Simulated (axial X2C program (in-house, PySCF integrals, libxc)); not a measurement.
# Relativistic diatomic calculation for PtTe

PtTe. The reference is closed-shell PtTe; the roots are vertical excitation energies. The distance is the PBE0 minimum at charge 0. Computed at this level: EOM-EE-CCSD, two-component X2C with atomic mean-field Coulomb and Gaunt terms, Pt dyall-acv3z, Te dyall-acv3z (cores contracted) (axial X2C program (in-house, PySCF integrals, libxc)).

Input:
```
{"zs": [78, 52], "q": 0, "bas": ["dyall-acv3z", "dyall-acv3z"], "r0": 2.4, "eom": "ee", "thr": -1.0, "nmax": 88}
```

The line is the task of a batch: nuclear charges, charge, bases, a first guess of the distance and further settings. This report covers the levels named above. The log is that of the reference distance 2.353 Å.

The run was one of a batch that the task file lists, launched with:
```bash
python <driver script> task.json out
```

The program's output:
```
two-component X2C + atomic mean field  HF
basis functions 327  fitting functions 1612  grid points 5800
iter        total energy     max residual
   1     -25184.607296975     2.32e+02
   2     -25188.294919922     2.16e+02
   3     -25191.766433252     1.85e+02
   4     -25194.252127170     1.48e+02
   5     -25196.544722537     1.03e+02
   6     -25198.540997663     4.09e+01
   7     -25198.748668674     6.18e+00
   8     -25199.287240397     2.03e+01
   9     -25199.409155013     1.55e+01
  10     -25199.528275081     1.13e+01
  11     -25199.603716839     7.29e+00
  12     -25199.660800894     4.32e+00
  13     -25199.697985333     5.97e+00
  14     -25199.718312790     6.55e+00
  15     -25199.736175208     5.63e+00
  16     -25199.752548158     4.50e+00
  17     -25199.768436407     3.79e+00
  18     -25199.788443483     3.23e+00
  19     -25199.812279504     3.06e+00
  20     -25199.837231910     2.90e+00
  21     -25199.866426953     2.43e+00
  22     -25199.895999742     2.21e+00
  23     -25199.915434640     1.21e+00
  24     -25199.924039205     1.12e+00
  25     -25199.927593618     4.69e-01
  26     -25199.929774645     6.73e-01
  27     -25199.930818615     7.07e-01
  28     -25199.931553754     3.14e-01
  29     -25199.932060288     2.82e-01
  30     -25199.932497889     1.91e-01
  31     -25199.932770238     1.42e-01
  32     -25199.932916551     1.17e-01
  33     -25199.932996866     1.11e-01
  34     -25199.933045220     5.92e-02
  35     -25199.933072731     3.44e-02
  36     -25199.933086627     3.46e-02
  37     -25199.933095411     4.11e-02
  38     -25199.933101816     2.57e-02
  39     -25199.933106267     2.32e-02
  40     -25199.933108507     1.57e-02
  41     -25199.933109783     1.16e-02
  42     -25199.933110922     2.16e-02
  43     -25199.933111922     1.15e-02
  44     -25199.933112657     7.96e-03
  45     -25199.933113046     1.04e-02
  46     -25199.933113256     1.05e-02
  47     -25199.933113449     3.62e-03
  48     -25199.933113547     3.17e-03
  49     -25199.933113585     2.68e-03
  50     -25199.933113613     2.28e-03
  51     -25199.933113637     1.39e-03
  52     -25199.933113648     1.74e-03
  53     -25199.933113657     7.65e-04
  54     -25199.933113662     6.46e-04
  55     -25199.933113664     5.55e-04
  56     -25199.933113666     2.86e-04
  57     -25199.933113667     5.51e-04
  58     -25199.933113667     2.94e-04
  59     -25199.933113667     1.26e-04
  60     -25199.933113667     5.88e-05
  61     -25199.933113667     5.48e-05
  62     -25199.933113667     2.95e-05
  63     -25199.933113667     2.08e-05
  64     -25199.933113667     1.02e-05
  65     -25199.933113667     1.38e-05
  66     -25199.933113667     1.04e-05
  67     -25199.933113667     3.63e-06
  68     -25199.933113667     3.17e-06
  69     -25199.933113667     1.95e-06
converged
one-electron -36372.28382468  Coulomb 10811.63658800  exact exchange -530.52327099  xc functional 0.00000000  nuclear repulsion 912.17287186  atomic mean-field constant -20.93547786
correlated 16  virtual 390  natural virtual 88  E(MP2) -0.534884314  MP2 remainder -0.107447257
iter   CCSD correlation   residual
   1     -0.379343140   2.67e-01
   2     -0.399821618   1.37e-01
   3     -0.405991962   5.30e-02
   4     -0.406887140   2.89e-02
   5     -0.407401906   1.57e-02
   6     -0.407612902   7.37e-03
   7     -0.407598462   3.61e-03
   8     -0.407616820   1.63e-03
   9     -0.407633841   9.52e-04
  10     -0.407623695   6.40e-04
  11     -0.407629983   4.20e-04
  12     -0.407625540   2.51e-04
  13     -0.407625486   1.37e-04
  14     -0.407625565   8.19e-05
  15     -0.407624821   5.40e-05
  16     -0.407624921   2.98e-05
  17     -0.407624386   1.63e-05
  18     -0.407624375   9.57e-06
(T) -0.01982652700971421  T1 0.0604  D1 0.1526  max T2 0.127
EOM-EE-CCSD roots
2*Omega      energy/Eh   energy/eV  one-particle weight
    0       0.05336113      1.4520      0.937
    0       0.07049082      1.9182      0.908
    0       0.07234940      1.9687      0.932
    0       0.08080432      2.1988      0.901
    0       0.09154819      2.4912      0.906
    2       0.00624372      0.1699      0.941
    2       0.03837963      1.0444      0.894
    2       0.04735228      1.2885      0.917
    2       0.07874453      2.1427      0.928
    4       0.02380044      0.6476      0.928
    4       0.04476908      1.2182      0.924
    4       0.08870346      2.4137      0.930
    6       0.05500919      1.4969      0.941
```

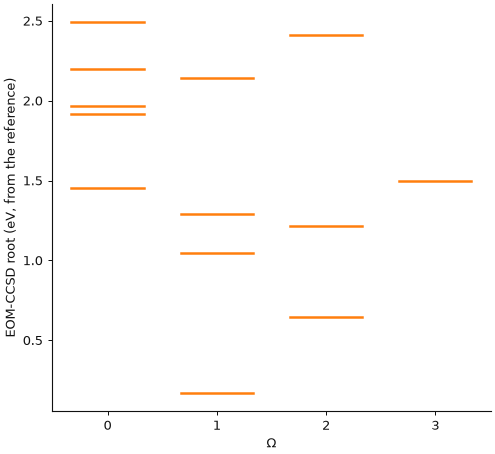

EOM-CCSD roots by Ω at 2.35 Å. The lowest has Ω = 1 and lies at 0.170 eV, with one-particle weight 0.94.

Results in brief:

```tsv
quantity	value
outcome	converged
HF energy of the reference PtTe	−25199.93311 hartree
MP2 energy of the reference PtTe	−25200.46800 hartree
CCSD energy of the reference PtTe (with the MP2 share of the virtual spinors left out of the coupled-cluster step)	−25200.44819 hartree
CCSD(T) energy of the reference PtTe	−25200.46801 hartree
T1 diagnostic (spinor form; for a closed shell √2 times the usual value)	0.060
hardware	1 thread of Arm Neoverse N1, 24 GiB of memory available, shared host
wall time	2 min
peak memory	1.1 GiB
```
